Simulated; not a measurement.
## Molecular dynamics of BH3Cl2O (part 1 of 4)

BH3Cl2O, computed with RKS r2SCAN-D4/def2-SVP.

It belongs to a series of runs on one base structure; here: dynamics from the highest image of the converged band.

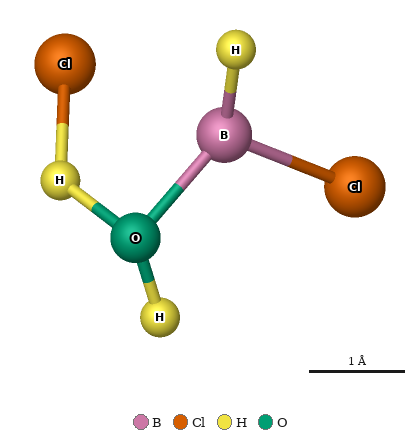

Figure 1. The structure as given in the input (ball-and-stick view, seen at a tilt).

Input file
```yaml
crystal:
  periodic: [false, false, false]
  atoms:
    - { symbol: B, position_ang: [-0.025183, -0.319725, -0.096275] }
    - { symbol: Cl, position_ang: [-0.103975, 0.155344, 2.097813] }
    - { symbol: H, position_ang: [1.0353, 0.13357, -0.40684] }
    - { symbol: Cl, position_ang: [-1.508727, 0.201531, -0.918232] }
    - { symbol: O, position_ang: [-0.031358, -1.742216, 0.324731] }
    - { symbol: H, position_ang: [-0.899171, -2.143242, 0.146783] }
    - { symbol: H, position_ang: [-0.050985, -1.246462, 1.481018] }
basis:
  gaussian: { orbitals: def2-SVP }
hamiltonian:
  xc: r2scan
  dispersion: d4
md:
  timestep: 0.5
  n_steps: 200
  ensemble: nve
  temperature: 300.0
  initial_velocities: maxwell_boltzmann
  seed: 7481
```

Hardware: 2 threads of Arm Neoverse V1, 24 GiB of memory available, shared host.

Launched with:
```bash
dft run input.yaml --threads 2 --pin off --max-ram 3072MiB --backend cpu --events-out ev --progress --plain --runs-dir out
```

What the program printed
```
Engine: dft, aarch64-unknown-linux-gnu
Functional definition: r2SCAN
  parameter k0 = 0.174
  parameter k1 = 0.065
  parameter a1 = 4.9479
  exchange = r2scan_x(k0 = k0, k1 = k1, a1 = a1)
  correlation = r2scan_c
861 factors; their error is unknown
mean field evaluation 1: about -27803.3358 eV, gradient 4.1e1 eV
mean field evaluation 2: about -27796.3161 eV, gradient 7.3e1 eV
mean field evaluation 4: about -27806.3451 eV, gradient 2.1e0 eV
mean field evaluation 8: about -27806.3588 eV, gradient 2.3e-2 eV
mean field evaluation 16: about -27806.3209 eV, gradient 5.9e-5 eV
mean field -27806.32094946 eV, -1021.8634470912 hartree, gradient 5.9e-5 eV, S^2 0.000000; 0 other end points of the search recorded, 0 dependent functions left out
the calculation of the forces begins
reference -27806.32095629 eV, -1021.8634473424 hartree; 25, 25 occupied and 54, 54 virtual orbitals, 861 factors
md step     0: t =     0.00 fs  T =   300.0 K  F+E_penalty+E_count = -27806.35500705 eV  E_kin = 0.193890 eV  conserved = -27806.16111706 eV  (26 SCF iters)
these checks for a lower state are left out or cut short: starts, cluster_reference, orbital_swaps, neighbouring_geometries, increment
861 factors; their error is unknown
mean field -27806.31289556 eV, -1021.8631511160 hartree, gradient 1.1e-5 eV, S^2 0.000000; 0 other end points of the search recorded, 0 dependent functions left out
the calculation of the forces begins
reference -27806.31290240 eV, -1021.8631513675 hartree; 25, 25 occupied and 54, 54 virtual orbitals, 861 factors
md step     1: t =     0.50 fs  T =   288.0 K  F+E_penalty+E_count = -27806.34696937 eV  E_kin = 0.186139 eV  conserved = -27806.16083003 eV  (30 SCF iters)
[... from here on the SCF iterations and repeated set-up lines of each step are left out, up to the last step ...]
md step     2: t =     1.00 fs  T =   257.1 K  F+E_penalty+E_count = -27806.32649393 eV  E_kin = 0.166191 eV  conserved = -27806.16030282 eV  (30 SCF iters)
md step     3: t =     1.50 fs  T =   219.5 K  F+E_penalty+E_count = -27806.30161147 eV  E_kin = 0.141851 eV  conserved = -27806.15976015 eV  (30 SCF iters)
md step     4: t =     2.00 fs  T =   187.9 K  F+E_penalty+E_count = -27806.28080679 eV  E_kin = 0.121443 eV  conserved = -27806.15936395 eV  (30 SCF iters)
md step     5: t =     2.50 fs  T =   172.0 K  F+E_penalty+E_count = -27806.27035271 eV  E_kin = 0.111143 eV  conserved = -27806.15920955 eV  (29 SCF iters)
md step     6: t =     3.00 fs  T =   175.4 K  F+E_penalty+E_count = -27806.27269527 eV  E_kin = 0.113359 eV  conserved = -27806.15933633 eV  (29 SCF iters)
md step     7: t =     3.50 fs  T =   195.1 K  F+E_penalty+E_count = -27806.28580930 eV  E_kin = 0.126085 eV  conserved = -27806.15972420 eV  (29 SCF iters)
md step     8: t =     4.00 fs  T =   221.7 K  F+E_penalty+E_count = -27806.30358746 eV  E_kin = 0.143312 eV  conserved = -27806.16027590 eV  (30 SCF iters)
md step     9: t =     4.50 fs  T =   242.4 K  F+E_penalty+E_count = -27806.31749006 eV  E_kin = 0.156686 eV  conserved = -27806.16080425 eV  (30 SCF iters)
md step    10: t =     5.00 fs  T =   245.3 K  F+E_penalty+E_count = -27806.31958166 eV  E_kin = 0.158527 eV  conserved = -27806.16105457 eV  (28 SCF iters)
md step    11: t =     5.50 fs  T =   225.3 K  F+E_penalty+E_count = -27806.30644583 eV  E_kin = 0.145626 eV  conserved = -27806.16081972 eV  (29 SCF iters)
md step    12: t =     6.00 fs  T =   188.8 K  F+E_penalty+E_count = -27806.28213241 eV  E_kin = 0.121994 eV  conserved = -27806.16013863 eV  (30 SCF iters)
md step    13: t =     6.50 fs  T =   151.4 K  F+E_penalty+E_count = -27806.25724709 eV  E_kin = 0.097840 eV  conserved = -27806.15940661 eV  (30 SCF iters)
md step    14: t =     7.00 fs  T =   129.6 K  F+E_penalty+E_count = -27806.24289426 eV  E_kin = 0.083754 eV  conserved = -27806.15914067 eV  (29 SCF iters)
md step    15: t =     7.50 fs  T =   129.3 K  F+E_penalty+E_count = -27806.24310062 eV  E_kin = 0.083592 eV  conserved = -27806.15950895 eV  (30 SCF iters)
md step    16: t =     8.00 fs  T =   142.6 K  F+E_penalty+E_count = -27806.25236174 eV  E_kin = 0.092191 eV  conserved = -27806.16017071 eV  (30 SCF iters)
md step    17: t =     8.50 fs  T =   154.6 K  F+E_penalty+E_count = -27806.26052752 eV  E_kin = 0.099890 eV  conserved = -27806.16063766 eV  (28 SCF iters)
md step    18: t =     9.00 fs  T =   153.7 K  F+E_penalty+E_count = -27806.26004253 eV  E_kin = 0.099362 eV  conserved = -27806.16068078 eV  (29 SCF iters)
md step    19: t =     9.50 fs  T =   138.1 K  F+E_penalty+E_count = -27806.24965745 eV  E_kin = 0.089274 eV  conserved = -27806.16038343 eV  (30 SCF iters)
md step    20: t =    10.00 fs  T =   113.8 K  F+E_penalty+E_count = -27806.23349074 eV  E_kin = 0.073530 eV  conserved = -27806.15996069 eV  (30 SCF iters)
md step    21: t =    10.50 fs  T =    90.2 K  F+E_penalty+E_count = -27806.21787254 eV  E_kin = 0.058273 eV  conserved = -27806.15960000 eV  (30 SCF iters)
md step    22: t =    11.00 fs  T =    75.8 K  F+E_penalty+E_count = -27806.20838934 eV  E_kin = 0.048981 eV  conserved = -27806.15940811 eV  (30 SCF iters)
md step    23: t =    11.50 fs  T =    75.3 K  F+E_penalty+E_count = -27806.20808180 eV  E_kin = 0.048658 eV  conserved = -27806.15942390 eV  (31 SCF iters)
md step    24: t =    12.00 fs  T =    88.3 K  F+E_penalty+E_count = -27806.21672951 eV  E_kin = 0.057088 eV  conserved = -27806.15964181 eV  (30 SCF iters)
md step    25: t =    12.50 fs  T =   109.7 K  F+E_penalty+E_count = -27806.23092084 eV  E_kin = 0.070902 eV  conserved = -27806.16001890 eV  (30 SCF iters)
md step    26: t =    13.00 fs  T =   130.5 K  F+E_penalty+E_count = -27806.24480170 eV  E_kin = 0.084339 eV  conserved = -27806.16046269 eV  (29 SCF iters)
md step    27: t =    13.50 fs  T =   140.6 K  F+E_penalty+E_count = -27806.25166442 eV  E_kin = 0.090853 eV  conserved = -27806.16081160 eV  (30 SCF iters)
md step    28: t =    14.00 fs  T =   132.6 K  F+E_penalty+E_count = -27806.24656824 eV  E_kin = 0.085715 eV  conserved = -27806.16085360 eV  (29 SCF iters)
md step    29: t =    14.50 fs  T =   106.9 K  F+E_penalty+E_count = -27806.22955636 eV  E_kin = 0.069117 eV  conserved = -27806.16043970 eV  (29 SCF iters)
md step    30: t =    15.00 fs  T =    74.2 K  F+E_penalty+E_count = -27806.20763858 eV  E_kin = 0.047957 eV  conserved = -27806.15968178 eV  (29 SCF iters)
md step    31: t =    15.50 fs  T =    52.1 K  F+E_penalty+E_count = -27806.19272192 eV  E_kin = 0.033690 eV  conserved = -27806.15903205 eV  (30 SCF iters)
md step    32: t =    16.00 fs  T =    55.3 K  F+E_penalty+E_count = -27806.19470214 eV  E_kin = 0.035711 eV  conserved = -27806.15899091 eV  (30 SCF iters)
md step    33: t =    16.50 fs  T =    84.4 K  F+E_penalty+E_count = -27806.21416415 eV  E_kin = 0.054541 eV  conserved = -27806.15962311 eV  (29 SCF iters)
md step    34: t =    17.00 fs  T =   125.3 K  F+E_penalty+E_count = -27806.24147773 eV  E_kin = 0.081003 eV  conserved = -27806.16047443 eV  (30 SCF iters)
md step    35: t =    17.50 fs  T =   158.4 K  F+E_penalty+E_count = -27806.26341418 eV  E_kin = 0.102403 eV  conserved = -27806.16101119 eV  (30 SCF iters)
md step    36: t =    18.00 fs  T =   170.4 K  F+E_penalty+E_count = -27806.27116230 eV  E_kin = 0.110138 eV  conserved = -27806.16102414 eV  (27 SCF iters)
md step    37: t =    18.50 fs  T =   159.7 K  F+E_penalty+E_count = -27806.26382804 eV  E_kin = 0.103193 eV  conserved = -27806.16063481 eV  (30 SCF iters)
md step    38: t =    19.00 fs  T =   134.4 K  F+E_penalty+E_count = -27806.24693013 eV  E_kin = 0.086841 eV  conserved = -27806.16008872 eV  (30 SCF iters)
md step    39: t =    19.50 fs  T =   107.0 K  F+E_penalty+E_count = -27806.22874119 eV  E_kin = 0.069145 eV  conserved = -27806.15959610 eV  (30 SCF iters)
md step    40: t =    20.00 fs  T =    89.2 K  F+E_penalty+E_count = -27806.21693731 eV  E_kin = 0.057652 eV  conserved = -27806.15928523 eV  (30 SCF iters)
md step    41: t =    20.50 fs  T =    88.5 K  F+E_penalty+E_count = -27806.21643383 eV  E_kin = 0.057217 eV  conserved = -27806.15921677 eV  (29 SCF iters)
md step    42: t =    21.00 fs  T =   106.6 K  F+E_penalty+E_count = -27806.22832028 eV  E_kin = 0.068917 eV  conserved = -27806.15940323 eV  (30 SCF iters)
md step    43: t =    21.50 fs  T =   139.0 K  F+E_penalty+E_count = -27806.24965438 eV  E_kin = 0.089846 eV  conserved = -27806.15980844 eV  (30 SCF iters)
md step    44: t =    22.00 fs  T =   176.1 K  F+E_penalty+E_count = -27806.27412750 eV  E_kin = 0.113802 eV  conserved = -27806.16032587 eV  (29 SCF iters)
md step    45: t =    22.50 fs  T =   206.0 K  F+E_penalty+E_count = -27806.29388729 eV  E_kin = 0.133130 eV  conserved = -27806.16075754 eV  (29 SCF iters)
md step    46: t =    23.00 fs  T =   219.5 K  F+E_penalty+E_count = -27806.30270541 eV  E_kin = 0.141853 eV  conserved = -27806.16085247 eV  (29 SCF iters)
md step    47: t =    23.50 fs  T =   215.5 K  F+E_penalty+E_count = -27806.29974250 eV  E_kin = 0.139282 eV  conserved = -27806.16046053 eV  (28 SCF iters)
md step    48: t =    24.00 fs  T =   203.9 K  F+E_penalty+E_count = -27806.29150662 eV  E_kin = 0.131757 eV  conserved = -27806.15975010 eV  (29 SCF iters)
md step    49: t =    24.50 fs  T =   200.8 K  F+E_penalty+E_count = -27806.28898862 eV  E_kin = 0.129765 eV  conserved = -27806.15922318 eV  (29 SCF iters)
md step    50: t =    25.00 fs  T =   217.9 K  F+E_penalty+E_count = -27806.30015900 eV  E_kin = 0.140841 eV  conserved = -27806.15931762 eV  (30 SCF iters)
md step    51: t =    25.50 fs  T =   253.3 K  F+E_penalty+E_count = -27806.32365340 eV  E_kin = 0.163701 eV  conserved = -27806.15995253 eV  (30 SCF iters)
md step    52: t =    26.00 fs  T =   292.9 K  F+E_penalty+E_count = -27806.34993919 eV  E_kin = 0.189327 eV  conserved = -27806.16061266 eV  (28 SCF iters)
md step    53: t =    26.50 fs  T =   321.7 K  F+E_penalty+E_count = -27806.36879481 eV  E_kin = 0.207935 eV  conserved = -27806.16085982 eV  (28 SCF iters)
md step    54: t =    27.00 fs  T =   333.2 K  F+E_penalty+E_count = -27806.37595560 eV  E_kin = 0.215320 eV  conserved = -27806.16063582 eV  (28 SCF iters)
md step    55: t =    27.50 fs  T =   331.4 K  F+E_penalty+E_count = -27806.37434580 eV  E_kin = 0.214188 eV  conserved = -27806.16015774 eV  (27 SCF iters)
md step    56: t =    28.00 fs  T =   327.0 K  F+E_penalty+E_count = -27806.37104764 eV  E_kin = 0.211363 eV  conserved = -27806.15968424 eV  (29 SCF iters)
md step    57: t =    28.50 fs  T =   331.1 K  F+E_penalty+E_count = -27806.37334563 eV  E_kin = 0.213960 eV  conserved = -27806.15938571 eV  (29 SCF iters)
md step    58: t =    29.00 fs  T =   350.6 K  F+E_penalty+E_count = -27806.38595082 eV  E_kin = 0.226622 eV  conserved = -27806.15932851 eV  (28 SCF iters)
md step    59: t =    29.50 fs  T =   387.3 K  F+E_penalty+E_count = -27806.40979827 eV  E_kin = 0.250287 eV  conserved = -27806.15951112 eV  (29 SCF iters)
md step    60: t =    30.00 fs  T =   436.5 K  F+E_penalty+E_count = -27806.44198815 eV  E_kin = 0.282096 eV  conserved = -27806.15989197 eV  (29 SCF iters)
md step    61: t =    30.50 fs  T =   489.1 K  F+E_penalty+E_count = -27806.47647795 eV  E_kin = 0.316089 eV  conserved = -27806.16038856 eV  (28 SCF iters)
md step    62: t =    31.00 fs  T =   533.3 K  F+E_penalty+E_count = -27806.50552202 eV  E_kin = 0.344669 eV  conserved = -27806.16085334 eV  (28 SCF iters)
md step    63: t =    31.50 fs  T =   558.7 K  F+E_penalty+E_count = -27806.52213893 eV  E_kin = 0.361073 eV  conserved = -27806.16106606 eV  (28 SCF iters)
md step    64: t =    32.00 fs  T =   561.3 K  F+E_penalty+E_count = -27806.52355295 eV  E_kin = 0.362738 eV  conserved = -27806.16081466 eV  (28 SCF iters)
md step    65: t =    32.50 fs  T =   547.9 K  F+E_penalty+E_count = -27806.51422518 eV  E_kin = 0.354130 eV  conserved = -27806.16009551 eV  (28 SCF iters)
md step    66: t =    33.00 fs  T =   535.7 K  F+E_penalty+E_count = -27806.50551400 eV  E_kin = 0.346232 eV  conserved = -27806.15928228 eV  (28 SCF iters)
md step    67: t =    33.50 fs  T =   542.9 K  F+E_penalty+E_count = -27806.50983618 eV  E_kin = 0.350886 eV  conserved = -27806.15895025 eV  (28 SCF iters)
md step    68: t =    34.00 fs  T =   576.9 K  F+E_penalty+E_count = -27806.53220842 eV  E_kin = 0.372849 eV  conserved = -27806.15935903 eV  (28 SCF iters)
md step    69: t =    34.50 fs  T =   628.7 K  F+E_penalty+E_count = -27806.56650816 eV  E_kin = 0.406328 eV  conserved = -27806.16017975 eV  (29 SCF iters)
md step    70: t =    35.00 fs  T =   679.8 K  F+E_penalty+E_count = -27806.60020271 eV  E_kin = 0.439363 eV  conserved = -27806.16084005 eV  (29 SCF iters)
md step    71: t =    35.50 fs  T =   714.5 K  F+E_penalty+E_count = -27806.62280095 eV  E_kin = 0.461780 eV  conserved = -27806.16102069 eV  (29 SCF iters)
md step    72: t =    36.00 fs  T =   727.5 K  F+E_penalty+E_count = -27806.63092900 eV  E_kin = 0.470160 eV  conserved = -27806.16076911 eV  (28 SCF iters)
md step    73: t =    36.50 fs  T =   723.6 K  F+E_penalty+E_count = -27806.62799498 eV  E_kin = 0.467686 eV  conserved = -27806.16030882 eV  (28 SCF iters)
md step    74: t =    37.00 fs  T =   713.4 K  F+E_penalty+E_count = -27806.62094484 eV  E_kin = 0.461094 eV  conserved = -27806.15985122 eV  (28 SCF iters)
md step    75: t =    37.50 fs  T =   707.7 K  F+E_penalty+E_count = -27806.61693783 eV  E_kin = 0.457409 eV  conserved = -27806.15952842 eV  (27 SCF iters)
md step    76: t =    38.00 fs  T =   714.4 K  F+E_penalty+E_count = -27806.62111658 eV  E_kin = 0.461708 eV  conserved = -27806.15940814 eV  (29 SCF iters)
md step    77: t =    38.50 fs  T =   736.3 K  F+E_penalty+E_count = -27806.63541091 eV  E_kin = 0.475892 eV  conserved = -27806.15951901 eV  (28 SCF iters)
md step    78: t =    39.00 fs  T =   770.9 K  F+E_penalty+E_count = -27806.65806487 eV  E_kin = 0.498214 eV  conserved = -27806.15985114 eV  (29 SCF iters)
md step    79: t =    39.50 fs  T =   810.1 K  F+E_penalty+E_count = -27806.68389792 eV  E_kin = 0.523573 eV  conserved = -27806.16032513 eV  (28 SCF iters)
md step    80: t =    40.00 fs  T =   843.2 K  F+E_penalty+E_count = -27806.70572832 eV  E_kin = 0.544973 eV  conserved = -27806.16075578 eV  (29 SCF iters)
md step    81: t =    40.50 fs  T =   861.0 K  F+E_penalty+E_count = -27806.71736996 eV  E_kin = 0.556490 eV  conserved = -27806.16087971 eV  (28 SCF iters)
md step    82: t =    41.00 fs  T =   862.0 K  F+E_penalty+E_count = -27806.71759832 eV  E_kin = 0.557084 eV  conserved = -27806.16051415 eV  (28 SCF iters)
md step    83: t =    41.50 fs  T =   855.3 K  F+E_penalty+E_count = -27806.71257559 eV  E_kin = 0.552772 eV  conserved = -27806.15980399 eV  (29 SCF iters)
md step    84: t =    42.00 fs  T =   857.2 K  F+E_penalty+E_count = -27806.71329580 eV  E_kin = 0.554032 eV  conserved = -27806.15926402 eV  (29 SCF iters)
md step    85: t =    42.50 fs  T =   879.6 K  F+E_penalty+E_count = -27806.72785716 eV  E_kin = 0.568486 eV  conserved = -27806.15937079 eV  (29 SCF iters)
md step    86: t =    43.00 fs  T =   919.9 K  F+E_penalty+E_count = -27806.75458314 eV  E_kin = 0.594523 eV  conserved = -27806.16006031 eV  (29 SCF iters)
md step    87: t =    43.50 fs  T =   962.7 K  F+E_penalty+E_count = -27806.78295721 eV  E_kin = 0.622165 eV  conserved = -27806.16079203 eV  (29 SCF iters)
md step    88: t =    44.00 fs  T =   990.9 K  F+E_penalty+E_count = -27806.80149127 eV  E_kin = 0.640402 eV  conserved = -27806.16108906 eV  (29 SCF iters)
md step    89: t =    44.50 fs  T =   996.6 K  F+E_penalty+E_count = -27806.80497928 eV  E_kin = 0.644108 eV  conserved = -27806.16087135 eV  (28 SCF iters)
md step    90: t =    45.00 fs  T =   983.7 K  F+E_penalty+E_count = -27806.79610881 eV  E_kin = 0.635757 eV  conserved = -27806.16035194 eV  (29 SCF iters)
md step    91: t =    45.50 fs  T =   963.5 K  F+E_penalty+E_count = -27806.78251126 eV  E_kin = 0.622712 eV  conserved = -27806.15979930 eV  (30 SCF iters)
md step    92: t =    46.00 fs  T =   948.9 K  F+E_penalty+E_count = -27806.77265805 eV  E_kin = 0.613257 eV  conserved = -27806.15940154 eV  (30 SCF iters)
md step    93: t =    46.50 fs  T =   949.3 K  F+E_penalty+E_count = -27806.77277443 eV  E_kin = 0.613521 eV  conserved = -27806.15925368 eV  (30 SCF iters)
md step    94: t =    47.00 fs  T =   968.3 K  F+E_penalty+E_count = -27806.78518844 eV  E_kin = 0.625805 eV  conserved = -27806.15938333 eV  (27 SCF iters)
md step    95: t =    47.50 fs  T =  1002.7 K  F+E_penalty+E_count = -27806.80782289 eV  E_kin = 0.648056 eV  conserved = -27806.15976640 eV  (30 SCF iters)
md step    96: t =    48.00 fs  T =  1043.3 K  F+E_penalty+E_count = -27806.83462676 eV  E_kin = 0.674310 eV  conserved = -27806.16031628 eV  (30 SCF iters)
md step    97: t =    48.50 fs  T =  1077.2 K  F+E_penalty+E_count = -27806.85707640 eV  E_kin = 0.696217 eV  conserved = -27806.16085987 eV  (29 SCF iters, 3 dispersion substeps)
md step    98: t =    49.00 fs  T =  1092.2 K  F+E_penalty+E_count = -27806.86703634 eV  E_kin = 0.705899 eV  conserved = -27806.16113717 eV  (29 SCF iters, 3 dispersion substeps)
md step    99: t =    49.50 fs  T =  1082.9 K  F+E_penalty+E_count = -27806.86079208 eV  E_kin = 0.699887 eV  conserved = -27806.16090460 eV  (29 SCF iters, 3 dispersion substeps)
md step   100: t =    50.00 fs  T =  1055.8 K  F+E_penalty+E_count = -27806.84252901 eV  E_kin = 0.682367 eV  conserved = -27806.16016174 eV  (29 SCF iters, 3 dispersion substeps)
md step   101: t =    50.50 fs  T =  1028.3 K  F+E_penalty+E_count = -27806.82392172 eV  E_kin = 0.664599 eV  conserved = -27806.15932261 eV  (29 SCF iters, 3 dispersion substeps)
md step   102: t =    51.00 fs  T =  1019.2 K  F+E_penalty+E_count = -27806.81772679 eV  E_kin = 0.658734 eV  conserved = -27806.15899281 eV  (29 SCF iters, 3 dispersion substeps)
md step   103: t =    51.50 fs  T =  1036.0 K  F+E_penalty+E_count = -27806.82894080 eV  E_kin = 0.669535 eV  conserved = -27806.15940597 eV  (29 SCF iters, 3 dispersion substeps)
md step   104: t =    52.00 fs  T =  1069.6 K  F+E_penalty+E_count = -27806.85144110 eV  E_kin = 0.691252 eV  conserved = -27806.16018869 eV  (29 SCF iters, 3 dispersion substeps)
md step   105: t =    52.50 fs  T =  1102.5 K  F+E_penalty+E_count = -27806.87333811 eV  E_kin = 0.712568 eV  conserved = -27806.16076992 eV  (29 SCF iters, 3 dispersion substeps)
md step   106: t =    53.00 fs  T =  1121.1 K  F+E_penalty+E_count = -27806.88541128 eV  E_kin = 0.724537 eV  conserved = -27806.16087402 eV  (29 SCF iters, 3 dispersion substeps)
md step   107: t =    53.50 fs  T =  1121.7 K  F+E_penalty+E_count = -27806.88554220 eV  E_kin = 0.724955 eV  conserved = -27806.16058765 eV  (29 SCF iters, 3 dispersion substeps)
md step   108: t =    54.00 fs  T =  1110.4 K  F+E_penalty+E_count = -27806.87776473 eV  E_kin = 0.717620 eV  conserved = -27806.16014454 eV  (29 SCF iters, 3 dispersion substeps)
md step   109: t =    54.50 fs  T =  1097.1 K  F+E_penalty+E_count = -27806.86882060 eV  E_kin = 0.709075 eV  conserved = -27806.15974529 eV  (29 SCF iters, 3 dispersion substeps)
md step   110: t =    55.00 fs  T =  1091.5 K  F+E_penalty+E_count = -27806.86496742 eV  E_kin = 0.705461 eV  conserved = -27806.15950599 eV  (28 SCF iters, 3 dispersion substeps)
```

Timing: the r2SCAN-D4/def2-SVP dynamics run behind this (7 atoms in its input) took 7 min of wall time on 2 threads of Arm Neoverse V1. The machine was shared with other jobs. The program was a development build.
